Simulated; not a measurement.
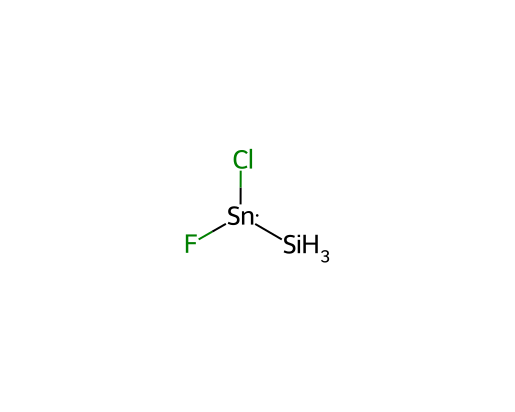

Skeletal drawing of a molecule. Charge 0, doublet.

> Give its SMILES.

[F][Sn]([SiH3])[Cl]

> What is the molecular formula?

ClFH3SiSn.

> An optimisation with PBE0-D4/def2-TZVP gave a structure of which point group?

C1.

The parts below concern this one geometry. Atoms keep their numbers from picture to picture. The geometry was computed by an optimisation with PBE0-D4/def2-TZVP.

Shape

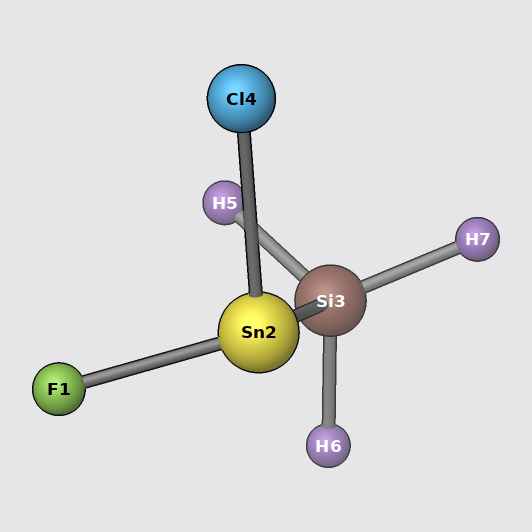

Si3 lies behind Sn2. The molecule seen a little off the Sn2–Si3 bond, Sn2 in front. Distant atoms are faded towards the background colour.

> What is the torsion angle Cl4–Sn2–Si3–H5? The sign is positive where the front bond must turn clockwise to cover the back bond.

−54°, synclinal (gauche).

Charges

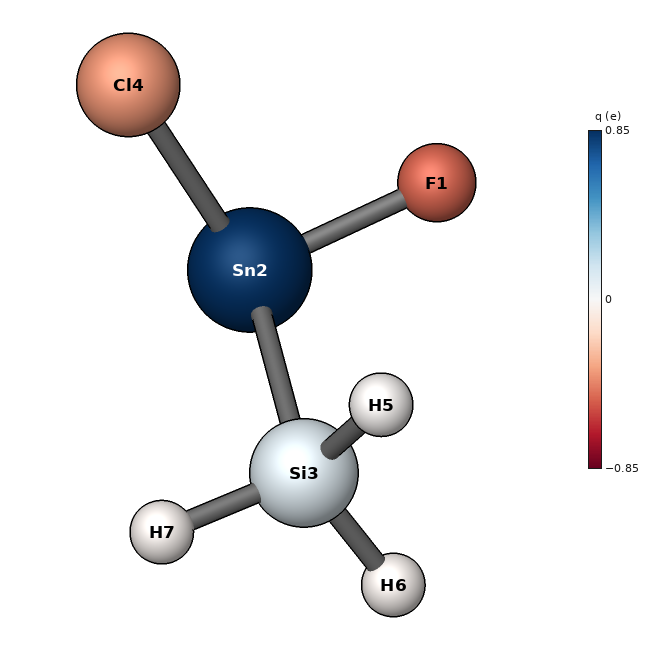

Atoms are coloured by their Mulliken charges. Level of theory: UKS B3LYP-D4/def2-TZVPP, core potentials on Sn.

List the Mulliken charges.

| atom | value (e) |
| --- | --- |
| F1 | −0.49 |
| Sn2 | 0.84 |
| Si3 | 0.10 |
| Cl4 | −0.38 |
| H5 | −0.02 |
| H6 | −0.03 |
| H7 | −0.03 |

Vibrations

Harmonic vibrations computed with UKS PBE0-D4/def2-TZVP, core potentials on Sn at a stationary point of the same level.

> List the wavenumbers.

15 modes: 60, 67, 96, 142, 243, 356, 417, 441, 592, 804, 923, 928, 2228, 2259, 2260 cm⁻¹.

Levels of theory compared

Program: an electronic-structure code.

Compare HOMO energy (eV), dipole (D) at these levels: B3LYP-D4/def2-TZVPP; PBE-D4/def2-TZVPP; r2SCAN-D4/def2-TZVPP; ωB97M-V/def2-TZVPP.

| level | HOMO energy (eV) | dipole (D) |
| --- | --- | --- |
| B3LYP-D4/def2-TZVPP | −6.54 | 3.94 |
| PBE-D4/def2-TZVPP | −5.71 | 3.64 |
| r2SCAN-D4/def2-TZVPP | −6.08 | 3.83 |
| ωB97M-V/def2-TZVPP | −8.66 | 3.98 |

Mulliken values depend strongly on the basis set and can even reverse the polarity of a bond.

Wall-clock times with 7 atoms in the input: PBE-D4/def2-TZVPP single point, 2.2 s; B3LYP-D4/def2-TZVPP single point, 3.8 s; r2SCAN-D4/def2-TZVPP single point, 4.2 s; wB97M-V/def2-TZVPP single point, 9.5 s; PBE0-D4/def2-TZVP relaxation, 30 s; PBE0-D4/def2-TZVP vibrational analysis, 77 s. They ran on 4 threads of Intel Xeon Platinum 8488C. Launch command: `dft run in.yaml --threads 4 --pin off --events-out ev --progress --plain --max-ram 10444MiB`. This isn't a like-for-like benchmark. The hosts were shared, so the times are rough. The program was a development build.
